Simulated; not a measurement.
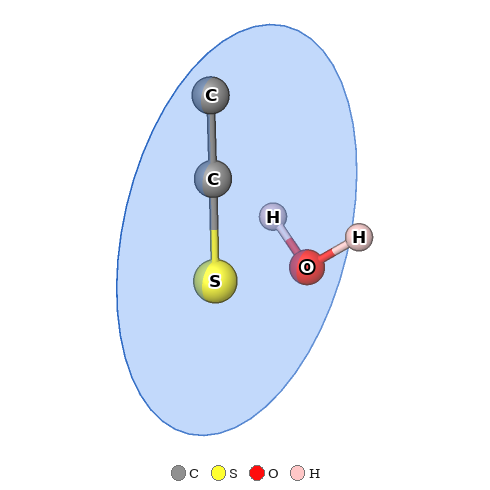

All proper rotation axes (lines) and mirror planes (discs) of the structure are drawn in. Depth is shown by fading: the farther an atom, the more it takes the colour of the background. Computed geometry: PBE-D4/def2-SVP optimisation. No frequency run is at hand to confirm it as a minimum.

Name the symmetry elements and the point group.

It has 1 mirror plane. Point group Cs. The group has 2 operations. The geometry is achiral, and symmetry allows a dipole moment.

The calculation behind this (6 atoms in its input) took 8.5 s of wall time on 2 threads of AMD EPYC 7R13. The host was shared with other jobs. The program was a development build.
